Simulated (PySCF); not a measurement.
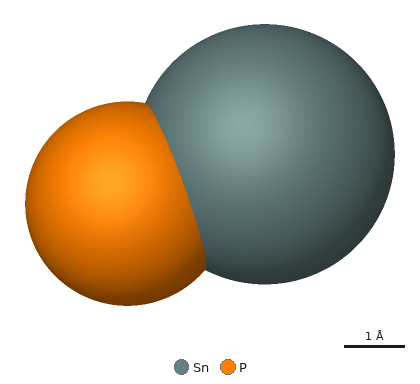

A diatomic species, drawn at its M06-L/3-21G (UKS) bond length. Charge 0, doublet. Singly occupied orbitals: π↑. Program: PySCF 2.14.0; non-relativistic.

Give the equilibrium distance, the harmonic wavenumber and the dissociation energy to ground-configuration atoms with CCSD(T)/3-21G (UHF); M06-L/3-21G (UKS); PBEsol/3-21G (UKS); r2SCAN/3-21G (UKS).

The species is SnP.

| level | r_e (Å) | ω_e (cm⁻¹) | D_e (eV) |
| --- | --- | --- | --- |
| CCSD(T)/3-21G (UHF) | 2.510 | 326 | 1.70 |
| M06-L/3-21G (UKS) | 2.454 | 374 | 2.86 |
| PBEsol/3-21G (UKS) | 2.446 | 375 | 3.03 |
| r2SCAN/3-21G (UKS) | 2.446 | 371 | 2.48 |
